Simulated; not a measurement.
## 1 ML Fe on Ru(0001), fcc site, 1 substrate layers, relaxed: exchange against strain, a fit and a prediction

How does one exchange coupling of 1 ML Fe on Ru(0001), fcc site, 1 substrate layers, relaxed follow strain? One row of the series is withheld as a test of the fit.

Calculated with an electronic-structure code; PBE; plane-wave spin-polarised DFT, collinear, PAW, exchange couplings from one run's states; PAW set soft_1.

In doubt: couplings from runs with rigid moments are approximate, which bears on exchange couplings and what follows from them.

### 1. Set-up

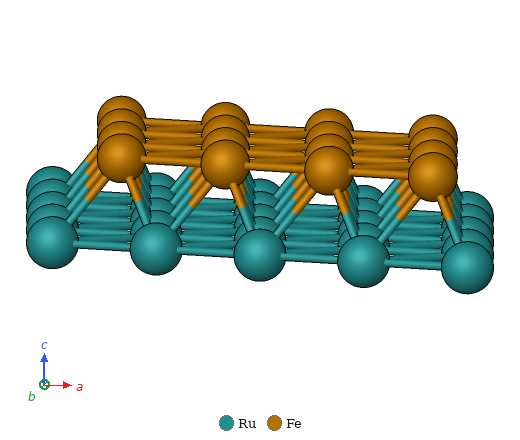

The starting structure, seen nearly edge on (ruthenium teal, iron orange). 4×2×1 cells are drawn. Some periodic images of atoms are drawn too.

The cell holds 4 atoms: 2 Ru and 2 Fe. Its edges and angles: a = 2.706 Å, b = 5.412 Å, c = 16.094 Å, α = 90.0°, β = 90.0°, γ = 120.0°. Relaxed from a cell built as: pseudomorphic film on a typed substrate lattice, hard-sphere layer spacings, unrelaxed, 14 A of vacuum. Vacuum lies along c.

Structure file:

```cif
data_structure
_symmetry_space_group_name_H-M 'P 1'
_symmetry_Int_Tables_number 1
_cell_length_a 2.7058
_cell_length_b 5.4116
_cell_length_c 16.0945
_cell_angle_alpha 90.000
_cell_angle_beta 90.000
_cell_angle_gamma 120.000
_cell_volume 204.09
loop_
_atom_site_label
_atom_site_type_symbol
_atom_site_fract_x
_atom_site_fract_y
_atom_site_fract_z
_atom_site_occupancy
Ru1 Ru 0.00000 0.00000 0.44039 1
Ru2 Ru 0.00000 0.50000 0.44039 1
Fe3 Fe 0.66667 0.16667 0.55961 1
Fe4 Fe 0.66667 0.66667 0.55961 1
```

### 2. The reference run

input.yaml

```yaml
crystal:
  lattice:
    - [2.70580027, 0.0, 0.0]
    - [-2.70580026, 4.68658354, 0.0]
    - [0.0, 0.0, 16.094468]
  atoms:
    - { symbol: Ru, position: [0.0, 0.0, 0.44039368] }
    - { symbol: Ru, position: [0.0, 0.5, 0.44039368] }
    - { symbol: Fe, position: [0.66666667, 0.166666665, 0.55960632], spin: 2.5 }
    - { symbol: Fe, position: [0.66666667, 0.666666665, 0.55960632], spin: -2.5 }
magnetization:
  spin_polarized: true
kpoints:
  mp_grid: { grid: [14, 7, 1] }
  band_path:
    path:
      - [0.0, 0.0, 0.0]
      - [-0.5, 0.5, 0.0]
      - [-0.5000000006, 6.0e-10, 0.0]
      - [-6.0e-10, -0.4999999994, 0.0]
      - [0.0, 0.0, 0.0]
    npoints: 11
hamiltonian:
  xc: pbe
  pseudopotentials: { kind: paw, paw: { folder: soft_1 } }
scf:
  occupations: { method: fermi_dirac, width: 0.1 }
  lower_state_search: "off"
output:
  write_bands: true
  eigenstates:
    nscf_kmesh: { grid: [22, 11, 1] }
    top_band: c48
    exchange_couplings: { magnetic: [{ species: Fe }], moments: rigid }
checkpoint:
  read: ground.run
```

Started as:

```bash
$ dft run input.yaml --threads 4 --pin off --max-ram 8192MiB --backend cpu --events-out ev --progress --plain --runs-dir out
```

Numbers of over 12 decimals in the logs are rounded to 6 here.

Output:

```text
[...]
k-point 0 ↑: bands = [... 28 lower, 0.4459, 1.1107, 1.1697, 1.7367, 1.9503, 2.2013, 2.7143, 2.7614, ... 6 higher]
  k-point 1 ↑: bands = [... 28 lower, 0.5957, 1.0155, 1.1063, 1.6231, 1.9113, 2.0092, 2.1452, 2.7920, ... 6 higher]
  k-point 2 ↑: bands = [... 28 lower, 0.3973, 0.8266, 1.1123, 1.2379, 1.4379, 1.9610, 2.0127, 2.4383, ... 6 higher]
  k-point 31 ↓: bands = [... 28 lower, 0.1695, 0.3972, 1.0830, 1.9537, 2.1175, 2.3236, 2.4168, 3.1495, ... 6 higher]
[key lines of the parts left out:]
SCF converged after 3 iterations
Magnetization: -0.0000 μB (32.0000 up, 32.0000 down)
Free energy (F): -20714.489301 eV
Fermi energy:    1.715928 eV
```

Run time: 1.8 min. Hardware: 4 threads of Arm Neoverse V2, shared host; peak memory 1.4 GiB.

The state is antiferromagnetic, the couplings are taken by the formula for rigid moments, and E = −Σ J_ij e_i·e_j over ordered pairs of unit vectors. The series follows the Fe–Fe pairs at 2.71 Å that are the strongest in this run (other pairs at that distance have -12.7 to -12.7 meV and are not followed). The other runs scale the plane of the sheet and the atoms with it by 1 + ε, without relaxing, and converge the same order anew.

### 3. The series

| strain ε (%) | J (meV) | mean-field temperature (K) | largest moment (μB) | cheapest rotation on the mesh | gap |
| --- | --- | --- | --- | --- | --- |
| -4 | -10.86 | 284 | 2.15 | negative | none |
| -2 | -13.03 | 336 | 2.35 | negative | none |
| -1 | -13.71 | 353 | 2.44 | negative | none |
| 0 | -14.26 | 366 | 2.52 | negative | none |
| +1 | ? | ? | ? | ? | ? |
| +2 | -15.34 | 381 | 2.67 | negative | none |
| +4 | -16.67 | 383 | 2.79 | negative | none |

The cheapest rotation is the lowest energy of a small turn of the moments; a negative one marks a state that is not the lowest by its couplings. Wanted: J at strain ε = +1 %.

### 4. The fit

J is a net of several terms, and no law is assured; as a first guess try a power of the distance, |J| ∝ d^(−n), a straight line of ln|J| against ln(1 + ε): ln|J| = a + b ln(1 + ε), with n = −b.

| x = ln(1 + ε) | y = ln\|J\| | x − x̄ | y − ȳ | fit |
| --- | --- | --- | --- | --- |
| -0.04082 | 2.385 | -0.0388 | -0.244 | 2.433 |
| -0.02020 | 2.567 | -0.0182 | -0.0614 | 2.537 |
| -0.01005 | 2.618 | -0.00804 | -0.0105 | 2.588 |
| 0 | 2.657 | 0.00201 | 0.0288 | 2.639 |
| 0.01980 | 2.730 | 0.0218 | 0.102 | 2.739 |
| 0.03922 | 2.814 | 0.0412 | 0.185 | 2.836 |

With x̄ = -0.002009 and ȳ = 2.629, least squares gives b = Σ(x − x̄)(y − ȳ)/Σ(x − x̄)² = 5.037 and a = ȳ − b x̄ = 2.639. At x = 0.009950 the line gives y = 2.689, so J = -14.7 meV.

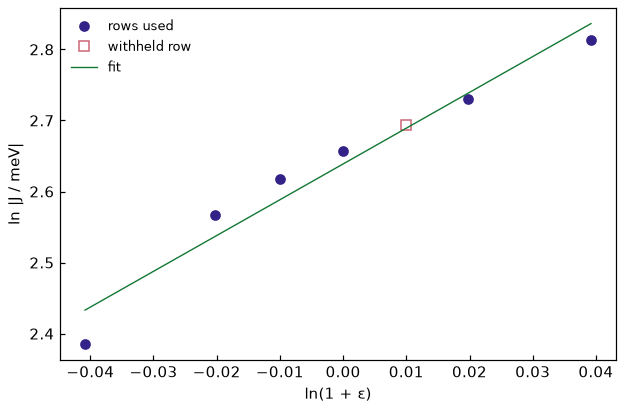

The straight-line fit, with the withheld run beside it.

### 5. Summary of results

```
J predicted by the fit                     : -14.7 meV
J of the withheld run                      : -14.8 meV
mean-field temperature of the withheld run : 375 K
largest moment of the withheld run         : 2.60 μB
its cheapest rotation and gap              : negative, none
```

The fit predicts -14.7 meV, and the withheld run gave -14.8 meV: a miss of under 1 %. The line holds the rows used within 5 % of J. The mean exponent is n = -5.0; between neighbouring rows it runs from -8.8 to -3.7. This coupling grows as the lattice expands, against what falling overlap alone would give. In 7 of the 7 runs the program gave no Tyablikov temperature (state not lowest). In every row the state is not the lowest by its own couplings, so another order may lie lower. Where the cheapest rotation is negative the state is not the lowest by its own couplings, or nearly so, and the mean-field temperature can be that of another order; the fit is made on J alone. At constrained moments the reference run gives -19.9 meV for these pairs.

What this leaves open: Computed site moments are counted inside spheres whose size follows the cell. Couplings at rigid moments can miss size and sign. Atoms were strained with the cell and not relaxed. Temperatures are mean-field values for classical spins, which lie above the model's own transition. Against total energies, these couplings put the other orders at 95 meV («ferro +», self-consistent 84) a magnetic atom above «antiferro q=(0,1/2,0) +−» (free energies at a smearing of 0.1 eV; pairs out to 5.4 Å, the last 1 Å of which moves the sums by up to 6.7 meV; q in fractions of the reciprocal vectors of the smallest cell). Left out of this account: 4 Monte Carlo runs that failed a check (kept pairs that miss the full mean field or do not join the spins in all directions, a cold end out of equilibrium, or a doubtful anisotropy). The program's own search for lower states was off in the run that this rests on.

[Logs and program files are shortened in this print: banners, set-up blocks, solver, clock and traceback lines can be left out without a mark of their own.]

[Logs are printed without paths, hosts, clocks, repeated set-up lines and the standing remarks that a program may print on its own settings, such as how far it seeks lower states.]

[Hosts, paths, dates, database ids (printed as entryN), source tags and the programs' standing remarks are cut or masked in the printed files.]

[Where a cell is said to come from a database of computed structures, the database is the Materials Project.]
